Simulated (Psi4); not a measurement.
## Single-point calculation, with input and output: CaCl

CaCl (calcium monochloride), multiplicity 2, SMILES [Cl][Ca], computed with TPSS/def2-TZVP, UKS (Psi4 1.11).

The geometry comes from this level: PBE0-D4/def2-TZVP.

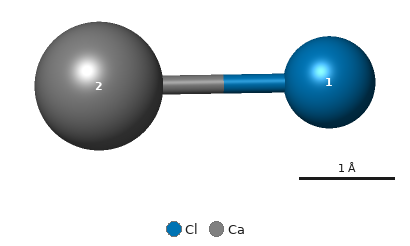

Fig. 1: The structure (ball-and-stick view, seen at a tilt; atoms are numbered from 1 in the order of the input). Sticks mark near contacts.

**Input file (input.inp)**
```
memory 1600 mb

molecule {
  0 2
  Cl     0.000000     0.000000    -0.032760
  Ca     0.000000     0.000000     2.397140
  symmetry c1
}

set {
  reference uks
  puream true
  scf_type pk
  dft_radial_points 75
  dft_spherical_points 302
  maxiter 100
}

energy_value, wavefunction = energy('tpss/def2-TZVP', return_wfn=True)
print_variables()
```

Machine: 1 thread of Intel Xeon (Sapphire Rapids), 192 GiB of memory available, shared host.

Launch command:
```bash
psi4 input.inp input.out -n 1
```

**The program's output**
```
Psi4 1.11 release

   => Loading Basis Set <=

    Name: DEF2-TZVP
    Role: ORBITAL
    Keyword: BASIS

         ---------------------------------------------------------
                                   SCF
                              UKS Reference
                        1 Threads,   1525 MiB Core
         ---------------------------------------------------------

  ==> Geometry <==

    Molecular point group: c1
    Full point group: C_inf_v

    Geometry (in Angstrom), charge = 0, multiplicity = 2:

       Center              X                  Y                   Z               Mass
    ------------   -----------------  -----------------  -----------------  -----------------
         CL           0.000000000000     0.000000000000    -1.295919242230    34.968852682000
         CA           0.000000000000     0.000000000000     1.133980757770    39.962590863000

  Running in c1 symmetry.

  Rotational constants: A = ************  B =      0.15309  C =      0.15309 [cm^-1]
  Rotational constants: A = ************  B =   4589.54335  C =   4589.54335 [MHz]
  Nuclear repulsion =   74.044302904563978

  Charge       = 0
  Multiplicity = 2
  Electrons    = 37
  Nalpha       = 19
  Nbeta        = 18

  ==> Algorithm <==

  SCF Algorithm Type is PK.
  DIIS enabled.
  MOM disabled.
  Fractional occupation disabled.
  Guess Type is SAD.
  Energy threshold   = 1.00e-06
  Density threshold  = 1.00e-06
  Integral threshold = 1.00e-12

  ==> Primary Basis <==

  Basis Set: DEF2-TZVP
    Blend: DEF2-TZVP
    Number of shells: 27
    Number of basis functions: 73
    Number of Cartesian functions: 81
    Spherical Harmonics?: true
    Max angular momentum: 3

  ==> DFT Potential <==

   => LibXC <=

    Version 7.1.2

   => Composite Functional: TPSS <=

    TPSS Meta-GGA XC Functional

    Deriv               =              1
    GGA                 =           TRUE
    Meta                =           TRUE

    Exchange Hybrid     =          FALSE
    MP2 Hybrid          =          FALSE

   => Exchange Functionals <=

    1.0000   XC_MGGA_X_TPSS

   => Correlation Functionals <=

    1.0000   XC_MGGA_C_TPSS

   => LibXC Density Thresholds  <==

    XC_MGGA_C_TPSS:  1.00E-15
    XC_MGGA_X_TPSS:  1.00E-15

   => Molecular Quadrature <=

    Radial Scheme          =       TREUTLER
    Pruning Scheme         =           NONE
    Nuclear Scheme         =       TREUTLER

    Blocking Scheme        =         OCTREE
    BS radius alpha        =              1
    Pruning alpha          =              1
    Radial Points          =             75
    Spherical Points       =            302
    Total Points           =          43318
    Total Blocks           =            435
    Max Points             =            255
    Max Functions          =             72
    Weights Tolerance      =       1.00E-15

  ==> Integral Setup <==

  Using in-core PK algorithm.
   Calculation information:
      Number of atoms:                   2
      Number of AO shells:              27
      Number of primitives:             60
      Number of atomic orbitals:        81
      Number of basis functions:        73

      Integral cutoff                 1.00e-12
      Number of threads:                 1

  Performing in-core PK
  Using 7298102 doubles for integral storage.
  We computed 65717 shell quartets total.
  Whereas there are 71631 unique shell quartets.

  ==> DiskJK: Disk-Based J/K Matrices <==

    J tasked:                  Yes
    K tasked:                   No
    wK tasked:                  No
    Memory [MiB]:              963
    Schwarz Cutoff:          1E-12

  Cached 100.0% of DFT collocation blocks in 0.176 [GiB].

  Minimum eigenvalue in the overlap matrix is 1.7855674066E-02.
  Reciprocal condition number of the overlap matrix is 4.9782581694E-03.
    Using symmetric orthogonalization.

  ==> Pre-Iterations <==

  SCF Guess: Superposition of Atomic Densities via on-the-fly atomic UHF (no occupation information).

   -------------------------
    Irrep   Nso     Nmo
   -------------------------
     A         73      73
   -------------------------
    Total      73      73
   -------------------------

  ==> Iterations <==

                        Total Energy        Delta E     RMS |[F,P]|

   @UKS iter SAD: -1137.54508696980656   -1.13755e+03   0.00000e+00
   @UKS iter   1: -1137.79412229348623   -2.49035e-01   6.67936e-03 DIIS/ADIIS
   @UKS iter   2: -1137.46743805197843    3.26684e-01   1.18194e-02 DIIS/ADIIS
   @UKS iter   3: -1137.88406519473619   -4.16627e-01   2.16285e-03 DIIS/ADIIS
   @UKS iter   4: -1137.89972898315682   -1.56638e-02   7.08690e-04 DIIS/ADIIS
   @UKS iter   5: -1137.90130711292909   -1.57813e-03   2.37894e-04 DIIS/ADIIS
   @UKS iter   6: -1137.90146673575941   -1.59623e-04   5.26208e-05 DIIS
   @UKS iter   7: -1137.90148426265205   -1.75269e-05   2.07087e-05 DIIS
   @UKS iter   8: -1137.90148688172962   -2.61908e-06   6.27437e-06 DIIS
   @UKS iter   9: -1137.90148700705549   -1.25326e-07   1.17331e-06 DIIS
   @UKS iter  10: -1137.90148701136377   -4.30828e-09   1.28068e-07 DIIS
  Energy and wave function converged.

  ==> Post-Iterations <==

   Electrons on quadrature grid:
      Nalpha   =   19.0000013753 ; deviation = 1.375e-06
      Nbeta    =   18.0000013816 ; deviation = 1.382e-06
      Ntotal   =   37.0000027569 ; deviation = 2.757e-06

   @Spin Contamination Metric:   9.758619235E-05
   @S^2 Expected:                7.500000000E-01
   @S^2 Observed:                7.500975862E-01
   @S   Expected:                5.000000000E-01
   @S   Observed:                5.000000000E-01

    Orbital Energies [Eh]
    ---------------------

    Alpha Occupied:

       1A   -144.751142     2A   -100.926656     3A    -15.162508
       4A    -12.311888     5A    -12.311888     6A    -12.309620
       7A     -9.178235     8A     -6.951231     9A     -6.950641
      10A     -6.950641    11A     -1.731225    12A     -1.035463
      13A     -1.035463    14A     -1.030787    15A     -0.688877
      16A     -0.273953    17A     -0.253533    18A     -0.253533
      19A     -0.138031

    Alpha Virtual:

      20A     -0.069359    21A     -0.069359    22A     -0.061005
      23A     -0.059888    24A     -0.059887    25A     -0.022285
      26A     -0.022285    27A      0.027143    28A      0.040813
      29A      0.073556    30A      0.073556    31A      0.138064
      32A      0.138064    33A      0.139031    34A      0.156235
      35A      0.156235    36A      0.168107    37A      0.366549
      38A      0.401118    39A      0.401118    40A      0.439738
      41A      0.439768    42A      0.491987    43A      0.491987
      44A      0.498357    45A      0.834076    46A      0.834076
      47A      0.860386    48A      0.983017    49A      1.240247
      50A      1.256578    51A      1.256587    52A      1.259329
      53A      1.259329    54A      1.416399    55A      1.738890
      56A      1.739036    57A      1.795174    58A      1.795174
      59A      1.899610    60A      2.094878    61A      2.094923
      62A      2.103478    63A      2.103478    64A      2.132119
      65A      2.132119    66A      2.258780    67A      2.273770
      68A      2.273770    69A      2.445470    70A     10.666366
      71A     10.666366    72A     10.701851    73A     24.625703

    Beta Occupied:

       1A   -144.750494     2A   -100.926509     3A    -15.161721
       4A    -12.311234     5A    -12.311234     6A    -12.308543
       7A     -9.178108     8A     -6.950839     9A     -6.950571
      10A     -6.950571    11A     -1.727801    12A     -1.032180
      13A     -1.032180    14A     -1.025765    15A     -0.688025
      16A     -0.272217    17A     -0.253216    18A     -0.253216

    Beta Virtual:

      19A     -0.121947    20A     -0.058461    21A     -0.058461
      22A     -0.054282    23A     -0.050325    24A     -0.050313
      25A     -0.015411    26A     -0.015411    27A      0.033197
      28A      0.064886    29A      0.093970    30A      0.093970
      31A      0.138238    32A      0.139874    33A      0.139920
      34A      0.150445    35A      0.150445    36A      0.174293
      37A      0.367520    38A      0.402211    39A      0.402211
      40A      0.439924    41A      0.439957    42A      0.493208
      43A      0.493208    44A      0.498875    45A      0.834489
      46A      0.834489    47A      0.857279    48A      0.983641
      49A      1.247192    50A      1.259370    51A      1.259372
      52A      1.259716    53A      1.259716    54A      1.418097
      55A      1.739204    56A      1.739354    57A      1.796390
      58A      1.796390    59A      1.900834    60A      2.095529
      61A      2.095571    62A      2.103643    63A      2.103643
      64A      2.133069    65A      2.133069    66A      2.259407
      67A      2.274063    68A      2.274063    69A      2.446479
      70A     10.666547    71A     10.666547    72A     10.702514
      73A     24.625978

    Final Occupation by Irrep:
              A
    DOCC [    18 ]
    SOCC [     1 ]
    NA   [    19 ]
    NB   [    18 ]

  @UKS Final Energy: -1137.90148701136377

   => Energetics <=

    Nuclear Repulsion Energy =             74.0443029045639776
    One-Electron Energy =               -1711.7428862932720222
    Two-Electron Energy =                 564.2446334059220590
    DFT Exchange-Correlation Energy =     -64.4475370285776847
    Empirical Dispersion Energy =           0.0000000000000000
    VV10 Nonlocal Energy =                  0.0000000000000000
    Total Energy =                      -1137.9014870113637699

  UHF NO Occupations:
  HONO-2 :   17  A 1.9999881
  HONO-1 :   18  A 1.9999881
  HONO-0 :   19  A 1.0000000
  LUNO+0 :   20  A 0.0000119
  LUNO+1 :   21  A 0.0000119
  LUNO+2 :   22  A 0.0000092
  LUNO+3 :   23  A 0.0000057

Computation Completed

Properties will be evaluated at   0.000000,   0.000000,   0.000000 [a0]

Properties computed using the SCF density matrix

 Multipole Moments:

 ------------------------------------------------------------------------------------
     Multipole            Electronic (a.u.)      Nuclear  (a.u.)        Total (a.u.)
 ------------------------------------------------------------------------------------

 L = 1.  Multiply by 2.5417464519 to convert [e a0] to [Debye]
 Dipole X            :          0.0000000            0.0000000            0.0000000
 Dipole Y            :         -0.0000000            0.0000000           -0.0000000
 Dipole Z            :          0.2340254            1.2264096            1.4604351
 Magnitude           :                                                    1.4604351

 ------------------------------------------------------------------------------------

	total time  =          7 seconds =       0.12 minutes

  Variable Map:
  ----------------------------------------------------------------------------
  "CURRENT ENERGY"              =>   -1137.901487011364
  "CURRENT REFERENCE ENERGY"    =>   -1137.901487011364
  "DD SOLVATION ENERGY"         =>       0.000000000000
  "DFT FUNCTIONAL TOTAL ENERGY" =>   -1137.901487011364
  "DFT TOTAL ENERGY"            =>   -1137.901487011364
  "DFT VV10 ENERGY"             =>       0.000000000000
  "DFT XC ENERGY"               =>     -64.447537028578
  "GRID ELECTRONS ALPHA"        =>      19.000001375279
  "GRID ELECTRONS BETA"         =>      18.000001381602
  "GRID ELECTRONS TOTAL"        =>      37.000002756881
  "NUCLEAR REPULSION ENERGY"    =>      74.044302904564
  "ONE-ELECTRON ENERGY"         =>   -1711.742886293272
  "PCM POLARIZATION ENERGY"     =>       0.000000000000
  "PE ENERGY"                   =>       0.000000000000
  "SCF ITERATION ENERGY"        =>   -1137.901487011364
  "SCF ITERATIONS"              =>      10.000000000000
  "SCF TOTAL ENERGY"            =>   -1137.901487011364
  "TWO-ELECTRON ENERGY"         =>     564.244633405922
  "XC GRID RADIAL POINTS"       =>      75.000000000000
  "XC GRID SPHERICAL POINTS"    =>     302.000000000000
  "XC GRID TOTAL POINTS"        =>   43318.000000000000

  Array Variable Map:
  ----------------------------------------------------------------------------
  "CURRENT DIPOLE"              =>       0.000000000000 ... 1.460435065480 1 by 3
  "SCF DIPOLE"                  =>       0.000000000000 ... 1.460435065480 1 by 3
  "SCF TOTAL ENERGIES"          =>   -1137.545086969807 ... -1137.901487011364 1 by 11

    Psi4 run time: 0:00:07.19
```

**Key numbers**

- outcome: converged
- total energy: −1137.901487 hartree
- basis functions: 73
- ⟨S²⟩: 0.750
- dipole moment: 3.71 D
- wall time: 8.4 s
- peak memory: 0.47 GiB
